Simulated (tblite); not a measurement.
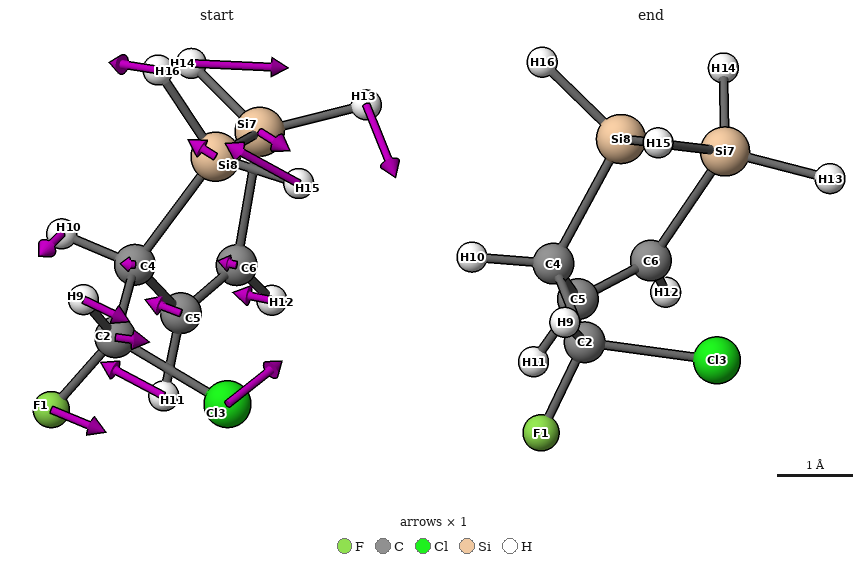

The structure of C₄H₈ClFSi₂ before (left) and after (right) a relaxation, at one scale. The purple arrows give the displacements, at their true length.

A ball-and-stick model, seen from a free direction.

Theory: GFN2-xTB geometry optimisation, gas phase (tblite 0.8.0). 

**Summarise the run.**

H14 moves most after the best rigid fit: 1.31 Å. By element the largest moves are H 1.31 Å, Cl 1.10 Å, F 0.82 Å, Si 0.55 Å, C 0.55 Å. Among the contacts that change: Cl3–Si8 3.474 → 3.274 Å, C5–H11 1.144 → 1.085 Å, C5–C6 1.277 → 1.328 Å, C4–Si8 1.884 → 1.932 Å. Among the angles between lasting bonds that change: Si7–Si8–H16 107.9° → 118.7°, H15–Si8–H16 115.5° → 105.5°, Si7–Si8–H15 113.1° → 122.8°. Groups turn about C4–Si8 by about 50°, C4–C5 by about 40°, Si7–Si8 by about 35°. After 107 geometry steps the energy has fallen by 0.630 eV.

Run time: the GFN2-xTB geometry optimisation behind this (16 atoms in its input) took 0.87 s on one thread of Arm Neoverse V2, with a peak memory of 0.18 GiB. The host was shared, so the time is rough.
